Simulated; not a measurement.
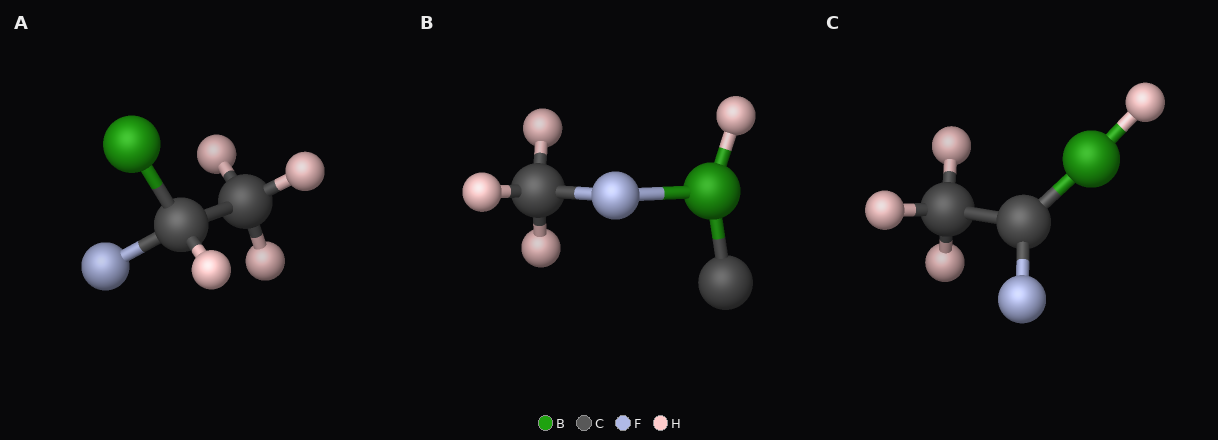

3 stationary structures of one formula. Geometries: PBE-D4/def2-SVP. Electronic energies: PBE-D4/def2-SVP, without zero-point energy. No frequency run is at hand to confirm each as a minimum. Each is one conformer, not always the lowest.

Question: Which structure is the most stable?

Answer: C is lowest (Cs); A lies 143.8 kJ/mol above it (C1), B lies 452.2 kJ/mol above it (C1).

Time and hardware: 3 timed runs behind this (inputs of 8 atoms) took 11 to 45 s of wall time each, on 2 threads of Arm Neoverse V1. The hosts were shared, and the program was a development build.
